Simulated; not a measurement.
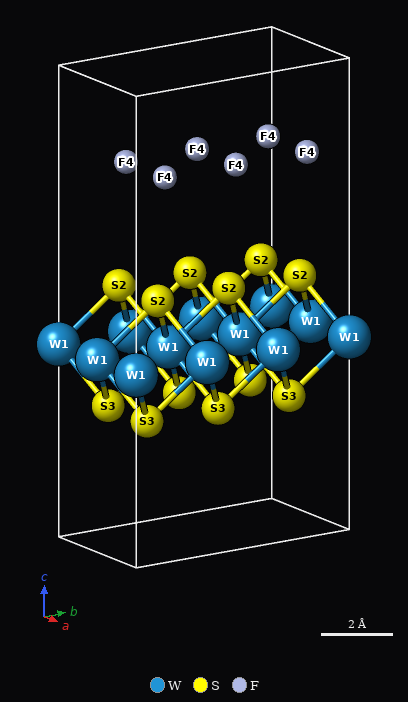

**Figure 1.** The structure (ball-and-stick view of the 2 × 3 repeat of the cell, with the vacuum cut short, seen slightly off an axis; atoms are numbered from 1 in the order of the input). An atom can appear more than once, as a periodic image.

Single-point calculation, with input and output: WS2F (part 1 of 2)

WS2F (slab, 4 atoms in the cell), computed with DFT PBE+D3(BJ), scalar-relativistic, plane waves, PAW, PAW set soft_1, spin-polarised.

Figures and captions count atoms from 1; the log counts them from 0 in places.

### The input
```yaml
crystal:
  lattice:
    - [3.1686762138, 0.0, 0.0]
    - [-1.5843381069, 2.7441540975, 0.0]
    - [0.0, 0.0, 20.185733889]
  atoms:
    - { symbol: W, position: [0.0, 0.0, 0.2770702802] }
    - { symbol: S, position: [0.3333333333, 0.6666666667, 0.3559808094] }
    - { symbol: S, position: [0.6666666667, 0.3333333333, 0.1981597509] }
    - { symbol: F, position: [1.1111111111, -0.1111111111, 0.5229303996], spin: 1.0 }
basis:
  ecutwfc: 420
kpoints:
  mp_grid: { grid: [9, 9, 1] }
hamiltonian:
  xc: pbe
  pseudopotentials: { kind: paw, paw: { folder: soft_1 } }
  dispersion: d3bj
scf:
  occupations: { method: gaussian, width: 0.1 }
output:
  forces: true
  eigenvalues: true
  populations: true
  write_density: true
  write_potential: true
  elf: true
  volumetric_format: npy
magnetization:
  spin_polarized: true
efield:
  axis: 3
  dipole_correction: true
  ramp_width: 0.04
```

Hardware: 1 thread of Arm Neoverse N1, 98 GiB of memory available, shared host.

Command:
```bash
dft run input.yaml --threads 1 --pin off --max-ram 3072MiB --backend cpu --events-out ev --progress --plain --runs-dir out
```

### Output
```
Engine: dft, aarch64-unknown-linux-gnu
Pseudopotentials: kind: paw
Pseudopotential: W, paw, valence charge 14, recommended cutoff 420 eV (normal), [file]
Pseudopotential: S, paw, valence charge 6, recommended cutoff 420 eV (normal), [file]
Pseudopotential: F, paw, valence charge 7, recommended cutoff 420 eV (normal), [file]
Functional definition: PBE
  parameter kappa = 0.804
  parameter beta = 0.06672455060314922
  exchange = pbe_x(kappa = kappa, mu = beta*pi^2/3)
  correlation = pbe_c(beta = beta)
Crystal: 4 atoms, lattice volume = 175.522 Å³
Basis set: ecut = 420 eV, 3415 PW (Γ), exchange–correlation on 48×48×270 points (8 copies of the dense FFT grid, shifted against one another)
Bands: 21, of which v1, the nominal top of the filled ones, is band 17 counted from 1 (16 counted from 0)
Symmetry: 2 space group operations
k-points: 25 of 81 (time reversal used)
Non-local potential: W, projectors of the file, l = 0: 3, l = 1: 2, l = 2: 2, l = 3: 1
Non-local potential: S, projectors of the file, l = 0: 2, l = 1: 2, l = 2: 1
Non-local potential: F, projectors of the file, l = 0: 2, l = 1: 2, l = 2: 1
PAW form: soft (Blöchl's): semilocal exchange-correlation on the pseudo side does not see the compensation charge
PAW one-centre angular grid: W, 590 points (default); XC on 64 Gauss nodes
PAW one-centre angular grid: S, 110 points (default); XC on 64 Gauss nodes
PAW one-centre angular grid: F, 110 points (default); XC on 64 Gauss nodes
Starting moments: Σ|m| = 1 μB on 1 of 4 sites
Initial wavefunctions: pseudopotential atomic-orbital guess
Functional: x = pbe(κ = 0.804, μ = 0.2195149727645171), c = pbe(β = 0.06672455060314922)
SCF iter   1: F=—  HF=-12998.020726 eV  |F-HF|=—  |Δ(HF+E_count)|=         —  Δρ=4.96e-2 (↑1.64e-2 ↓4.96e-2)  dr2=2.49e1  dr2_m=8.14e-1  M=0.141 μB ∫|m|=0.206 μB  β_m=0.35  ethr=3.10e-3  p=-0.000 e·Å  D=-3.57e-7 V/Å  ΔV_dip=0.00 eV  dr2_dipole=9.13e0  V_vac-E_F(+/−)=6.75/6.75 eV  ⟨swp⟩=11.2  Hψ=7291  notcnv=0
Mixer restart at iter 1: flushing history
efield: sawtooth ramp at fractional position 0.8405 (placed from the atoms, in the widest stretch of the axis that holds none; the zero of the levels goes with the place), width 0.0400; the density the first Hamiltonian is built on has a dipole p = -0.000 e·Å; the dipole correction subtracts the counter field D = -3.57e-7 V/Å, which shifts the + side's vacuum level by +0.00 eV against the − side's; the planar-averaged density in the ramp window peaks in size at 4.5e-7 e/Å³
preconditioner: auto → LDOS  [metal: Δε(μ)=0.019 eV  Ē_g=7.547 eV  σ=0.100 eV  W_gap=0.11  n_scr=12 (ndim 8)  ℏωp=13.4 eV  f_vac=0.551  D(μ)=4.48/eV (n_scr^D=12)]
spin=Collinear: LDOS preconditioning applied to the charge; magnetization (m = ρ↑ − ρ↓) channel mixes plain (no charge-response kernel on spin).
SCF iter   2: F=—  HF=-12997.959939 eV  |F-HF|=—  |Δ(HF+E_count)|=   6.08e-2  Δρ=2.58e-2 (↑1.19e-2 ↓2.58e-2)  dr2=1.34e1  dr2_m=1.70e-1  M=0.328 μB ∫|m|=0.361 μB  β_m=0.51  ethr=3.10e-3  p=-0.052 e·Å  D=-5.34e-2 V/Å  ΔV_dip=1.08 eV  dr2_dipole=5.39e0  V_vac-E_F(+/−)=7.47/6.39 eV  ⟨swp⟩=2.0  Hψ=2028  notcnv=0  defer=12
density mixer auto → msr1: a metal under ldos (density of states about μ 1.56 of a free-electron gas's, 12 screened modes)
SCF iter   3: F=—  HF=-12997.507436 eV  |F-HF|=—  |Δ(HF+E_count)|=   4.53e-1  Δρ=9.24e-3 (↑9.15e-3 ↓9.24e-3)  dr2=1.95e0  dr2_m=9.13e-2  M=0.642 μB ∫|m|=0.657 μB  β_m=0.68  ethr=3.10e-3  p=-0.201 e·Å  D=-2.08e-1 V/Å  ΔV_dip=4.19 eV  dr2_dipole=8.25e-1  V_vac-E_F(+/−)=9.49/5.30 eV  ⟨swp⟩=2.6  Hψ=2104  notcnv=0  defer=12
SCF iter   4: F=—  HF=-12997.472872 eV  |F-HF|=—  |Δ(HF+E_count)|=   3.46e-2  Δρ=1.34e-2 (↑7.42e-3 ↓1.34e-2)  dr2=7.80e-1  dr2_m=1.59e-1  M=0.985 μB ∫|m|=1.009 μB  β_m=0.84  ethr=3.10e-3  p=-0.313 e·Å  D=-3.23e-1 V/Å  ΔV_dip=6.52 eV  dr2_dipole=2.90e-1  V_vac-E_F(+/−)=11.31/4.79 eV  ⟨swp⟩=2.4  Hψ=2056  notcnv=0  defer=2
SCF iter   5: F=—  HF=-12997.465196 eV  |F-HF|=—  |Δ(HF+E_count)|=   7.68e-3  Δρ=5.09e-3 (↑1.51e-3 ↓5.09e-3)  dr2=9.94e-2  dr2_m=1.09e-2  M=0.907 μB ∫|m|=0.934 μB  β_m=0.78  ethr=2.36e-3  p=-0.283 e·Å  D=-2.91e-1 V/Å  ΔV_dip=5.88 eV  dr2_dipole=3.10e-2  V_vac-E_F(+/−)=10.65/4.77 eV  ⟨swp⟩=1.1  Hψ=1339  notcnv=0  defer=2
SCF iter   6: F=—  HF=-12997.454353 eV  |F-HF|=—  |Δ(HF+E_count)|=   1.08e-2  Δρ=7.30e-4 (↑4.57e-4 ↓7.30e-4)  dr2=1.65e-3  dr2_m=5.78e-5  M=0.870 μB ∫|m|=0.895 μB  β_m=0.80  ethr=3.01e-4  p=-0.265 e·Å  D=-2.73e-1 V/Å  ΔV_dip=5.52 eV  dr2_dipole=2.39e-4  V_vac-E_F(+/−)=10.45/4.93 eV  ⟨swp⟩=1.7  Hψ=1490  notcnv=0  defer=2
SCF iter   7: F=—  HF=-12997.454060 eV  |F-HF|=—  |Δ(HF+E_count)|=   2.93e-4  Δρ=1.84e-4 (↑8.18e-5 ↓1.84e-4)  dr2=8.59e-5  dr2_m=8.35e-6  M=0.867 μB ∫|m|=0.890 μB  β_m=0.90  ethr=5.01e-6  p=-0.265 e·Å  D=-2.73e-1 V/Å  ΔV_dip=5.52 eV  dr2_dipole=3.37e-6  V_vac-E_F(+/−)=10.47/4.95 eV  ⟨swp⟩=3.2  Hψ=2356  notcnv=0  defer=2
SCF iter   8: F=—  HF=-12997.454067 eV  |F-HF|=—  |Δ(HF+E_count)|=   6.60e-6  Δρ=7.62e-5 (↑5.34e-5 ↓7.62e-5)  dr2=2.60e-5  dr2_m=1.31e-6  M=0.866 μB ∫|m|=0.889 μB  β_m=0.77  ethr=2.60e-7  p=-0.265 e·Å  D=-2.74e-1 V/Å  ΔV_dip=5.52 eV  dr2_dipole=5.50e-7  V_vac-E_F(+/−)=10.47/4.95 eV  ⟨swp⟩=3.0  Hψ=2144  notcnv=0  defer=2
SCF iter   9: F=—  HF=-12997.454067 eV  |F-HF|=—  |Δ(HF+E_count)|=   2.47e-7  Δρ=3.69e-5 (↑1.56e-5 ↓3.69e-5)  dr2=1.49e-6  dr2_m=6.48e-7  M=0.867 μB ∫|m|=0.889 μB  β_m=0.88  ethr=7.89e-8  p=-0.265 e·Å  D=-2.74e-1 V/Å  ΔV_dip=5.52 eV  dr2_dipole=2.55e-7  V_vac-E_F(+/−)=10.47/4.95 eV  ⟨swp⟩=2.4  Hψ=1719  notcnv=0  defer=2
SCF iter  10: F=—  HF=-12997.454067 eV  |F-HF|=—  |Δ(HF+E_count)|=   6.89e-7  Δρ=2.93e-5 (↑5.51e-6 ↓2.93e-5)  dr2=5.20e-7  dr2_m=4.30e-7  M=0.866 μB ∫|m|=0.889 μB  β_m=0.94  ethr=4.51e-9  p=-0.265 e·Å  D=-2.74e-1 V/Å  ΔV_dip=5.52 eV  dr2_dipole=7.35e-8  V_vac-E_F(+/−)=10.47/4.95 eV  ⟨swp⟩=2.8  Hψ=2081  notcnv=0  defer=2
SCF iter  11: F=—  HF=-12997.454068 eV  |F-HF|=—  |Δ(HF+E_count)|=   5.77e-7  Δρ=2.61e-5 (↑5.38e-6 ↓2.61e-5)  dr2=3.94e-7  dr2_m=3.09e-7  M=0.867 μB ∫|m|=0.889 μB  β_m=0.97  ethr=1.58e-9  p=-0.265 e·Å  D=-2.74e-1 V/Å  ΔV_dip=5.52 eV  dr2_dipole=9.00e-9  V_vac-E_F(+/−)=10.47/4.95 eV  ⟨swp⟩=3.1  Hψ=2153  notcnv=0  defer=2
SCF iter  12: F=—  HF=-12997.454069 eV  |F-HF|=—  |Δ(HF+E_count)|=   9.45e-7  Δρ=1.86e-5 (↑6.41e-6 ↓1.86e-5)  dr2=5.43e-7  dr2_m=1.66e-7  M=0.867 μB ∫|m|=0.889 μB  β_m=0.98  ethr=1.19e-9  p=-0.265 e·Å  D=-2.74e-1 V/Å  ΔV_dip=5.52 eV  dr2_dipole=8.08e-8  V_vac-E_F(+/−)=10.47/4.95 eV  ⟨swp⟩=3.0  Hψ=2010  notcnv=0  defer=2
SCF iter  13: F=—  HF=-12997.454069 eV  |F-HF|=—  |Δ(HF+E_count)|=   5.78e-7  Δρ=7.71e-6 (↑3.01e-6 ↓7.71e-6)  dr2=1.26e-7  dr2_m=2.70e-8  M=0.867 μB ∫|m|=0.889 μB  β_m=0.98  ethr=1.19e-9  p=-0.265 e·Å  D=-2.74e-1 V/Å  ΔV_dip=5.52 eV  dr2_dipole=2.28e-8  V_vac-E_F(+/−)=10.47/4.95 eV  ⟨swp⟩=3.1  Hψ=2202  notcnv=0  defer=2
SCF iter  14: F=—  HF=-12997.454069 eV  |F-HF|=—  |Δ(HF+E_count)|=   9.07e-8  Δρ=2.35e-6 (↑1.32e-6 ↓2.35e-6)  dr2=3.04e-8  dr2_m=3.96e-9  M=0.867 μB ∫|m|=0.889 μB  β_m=0.99  ethr=3.81e-10  p=-0.265 e·Å  D=-2.74e-1 V/Å  ΔV_dip=5.52 eV  dr2_dipole=9.72e-9  V_vac-E_F(+/−)=10.47/4.95 eV  ⟨swp⟩=2.9  Hψ=1878  notcnv=0  defer=2
SCF iter  15: F=-12997.454069 eV  HF=-12997.454069 eV  |F-HF|=1.65e-8  |Δ(HF+E_count)|=   1.49e-8  Δρ=1.66e-6 (↑9.07e-7 ↓1.66e-6)  dr2=1.59e-8  dr2_m=1.73e-9  M=0.867 μB ∫|m|=0.889 μB  ethr=9.21e-11  p=-0.265 e·Å  D=-2.74e-1 V/Å  ΔV_dip=5.52 eV  dr2_dipole=5.15e-9  V_vac-E_F(+/−)=10.47/4.95 eV  ⟨swp⟩=11.0  Hψ=9593  notcnv=0
SCF 1 converged in 15 iterations: F = -12997.454069 eV  dr2 = 1.59e-8
  greatest PAW one-centre occupation: 0.999 electrons in one spin orbital (limit 2), on the W atom at site 0 (counted from 0), in its partial waves of l = 0
```

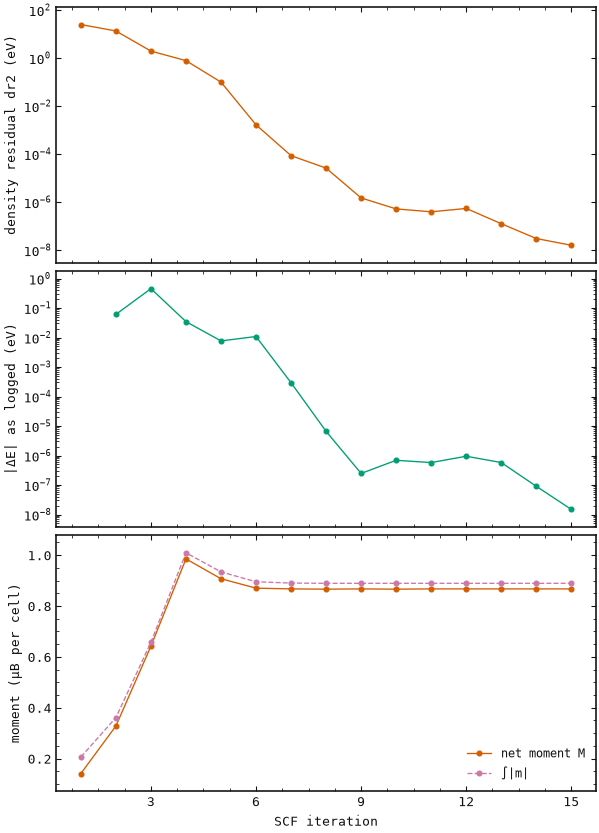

**Figure 2.** Convergence of the self-consistent field: density residual dr2, size of the energy change and magnetic moment against the SCF iteration. The residual falls almost steadily, with no more than small rises. The net moment goes from 0.1 to 0.9 μB per cell.

```
WARN: The output density's exchange-correlation potential varies sharply where the density is thin. Do not read a vacuum level from v_tot or v_xc, or from such a field of the output density. On a cell that repeats whose density bears no net charge and no dipole along the vacuum's axis use v_es (v_loc + v_h of the components); under efield.dipole_correction with no amplitude use v_es + v_field, which holds any external_charges[].barrier, or the levels of the report's work_function block, which leave it out; under a non-zero efield.amplitude the vacuum is tilted and has no level; on a cell that repeats and bears such a dipole with no correction it is tilted too, and efield.dipole_correction with no amplitude gives each side of its ramp a level where efield: is served; in a cell that repeats whose density bears a net charge (total_charge, or a fill off its count) it is curved and has none; of a slab under crystal.periodic whose density bears no net charge use v_es, which has a level on each side, short of where the two are joined; of another it falls or rises all the way out and has none; of a slab beside external_charges read slab_vacuum_level instead, which it has where they leave it neutral. The grid or the basis barely resolves most such structure, and the values can differ between equally converged runs; as a rule a tighter scf.convergence.dr2_threshold does not remove it. Where the density itself ripples (under the LDA too) a higher basis.ecutwfc lessens it. The files hold the spikes' plane waves up to the density's cutoff. Files: v_tot_of_output_density and the like, and their columns of v_z.tsv (output.write_potential); v_xc_of_output_density and the like, and their columns of v_comp_z.tsv (output.write_potential_components). Measured: with its Gaussian average of σ = 0.25 Å subtracted twice, the exchange-correlation potential is over 0.1 eV at 43 of the grid points where the equally averaged density (valence and model cores) is under 1e-3 e/Å³, and 0.307 eV at the most among them, at an averaged density of 1.7e-8 e/Å³. The input density's (outcome.potential() and, of a run that writes arrays, v_tot and v_xc) is over 0.1 eV, so measured, at 148 points of its own thin density, 0.600 eV at the most. See output.write_potential in the manual, Limitations
SCF converged after 15 iterations
Magnetization: 0.8667 μB (16.9333 up, 16.0667 down)
Absolute magnetization: 0.8894 μB (∫|ρ↑−ρ↓|, with the PAW one-centre terms)
Spin contamination: 0.0423 ħ² per cell (⟨S²⟩ above its minimum at these occupations)
Per-site moments (μB) at R_I (Å): [(0.0016697107822570007, 1.0006047297147238), (0.000607511194291568, 1.0006047297147238), (0.00033674150818813604, 1.0006047302615004), (0.868856675861072, 1.3070789381859658)]
Free energy (F): -12997.454069 eV
Harris-Foulkes:  -12997.454069 eV  (|F-HF|=1.65e-8)
Internal energy: -12997.433179 eV  (E = F + TS)
E sigma→0 (E₀):  -12997.443624 eV
Entropy (-TS):   -0.020890 eV (-5.223 meV/atom)
```

The PBE+D3(BJ) single point behind this (4 atoms in its input) took 60 s of wall time on one thread of Arm Neoverse N1. The machine was shared with other jobs. The program was a development build.
